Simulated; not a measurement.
# Bi3As2: one candidate structure

Aim: relax Bi3As2 from this start, Mg3P2 type (Pn-3m, No. 224), and see where it ends.

Method: DFT PBE, scalar-relativistic, plane waves, PAW.

### 1 The system as given

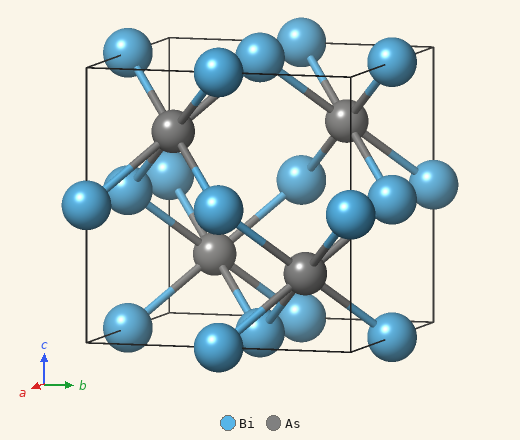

Start, viewed slightly off an axis; bismuth blue, arsenic grey. Atoms on the faces are drawn again on the opposite ones.

Structure file:

```
CELL_PARAMETERS angstrom
6.74752 0.00000 0.00000
0.00000 6.74752 0.00000
0.00000 0.00000 6.74752
ATOMIC_POSITIONS crystal
Bi 0.00000 0.50000 0.50000
Bi 0.00000 0.50000 0.00000
Bi 0.50000 0.00000 0.50000
Bi 0.00000 0.00000 0.50000
Bi 0.50000 0.00000 0.00000
Bi 0.50000 0.50000 0.00000
As 0.25000 0.25000 0.25000
As 0.25000 0.75000 0.75000
As 0.75000 0.75000 0.25000
As 0.75000 0.25000 0.75000
```

### 2 A first look at the start

input.yaml reads:

```yaml
crystal:
  lattice:
    - [6.7475194178, 0.0, 0.0]
    - [0.0, 6.7475194178, 0.0]
    - [0.0, 0.0, 6.7475194178]
  atoms:
    - { symbol: Bi, position: [0.0, 0.5, 0.5] }
    - { symbol: Bi, position: [0.0, 0.5, 0.0] }
    - { symbol: Bi, position: [0.5, 0.0, 0.5] }
    - { symbol: Bi, position: [0.0, 0.0, 0.5] }
    - { symbol: Bi, position: [0.5, 0.0, 0.0] }
    - { symbol: Bi, position: [0.5, 0.5, 0.0] }
    - { symbol: As, position: [0.25, 0.25, 0.25] }
    - { symbol: As, position: [0.25, 0.75, 0.75] }
    - { symbol: As, position: [0.75, 0.75, 0.25] }
    - { symbol: As, position: [0.75, 0.25, 0.75] }
basis:
  ecutwfc: 420
kpoints:
  mp_grid: { grid: [4, 4, 4] }
hamiltonian:
  xc: pbe
scf:
  occupations: { method: gaussian, width: 0.1 }
  lower_state_search: "off"
output:
  forces: true
  stress: true
  eigenvalues: true
```

The run is started by

```sh
dft run input.yaml --threads 1 --pin off --max-ram 2560MiB --backend cpu --events-out ev --progress --plain --runs-dir out
```

Standard output, cut to the lines that bear on the results:

```text
[...]
SCF converged after 7 iterations
Free energy (F): -93800.070551 eV
[...]
E sigma→0 (E₀):  -93800.050350 eV
Entropy (-TS):   -0.040402 eV (-4.040 meV/atom)
Fermi energy:    9.619881 eV
[...]
--- Forces (eV/Å), atoms counted from 1 ---
  atom   1  Bi     0.00000000     0.00000000     0.00000000
  atom   2  Bi     0.00000000     0.00000000     0.00000000
  atom   3  Bi     0.00000000    -0.00000000    -0.00000000
  atom   4  Bi     0.00000000     0.00000000    -0.00000000
  atom   5  Bi     0.00000000     0.00000000    -0.00000000
  atom   6  Bi     0.00000000     0.00000000     0.00000000
  atom   7  As     0.00000000     0.00000000     0.00000000
  atom   8  As     0.00000000    -0.00000000     0.00000000
[...]
--- Stress (GPa, compression-positive) ---
        6.744828       0.000000       0.000000
        0.000000       6.744828       0.000000
        0.000000       0.000000       6.744828
  P = ⅓ Tr σ = 6.7448 GPa (67.448 kbar)
--- Band table (eV; the first three rows and the last of 10) ---
[...]
```

Wall time 18 s (1 thread of Arm Neoverse V1, shared host); peak memory 0.62 GiB.

Read-out: pressure 6.7 GPa, largest force 0.00 eV/Å, gap on this mesh none (metal). Stress or forces are large, so a loose relaxation on a coarse mesh comes first.

(Continued in part 2 of 3.)
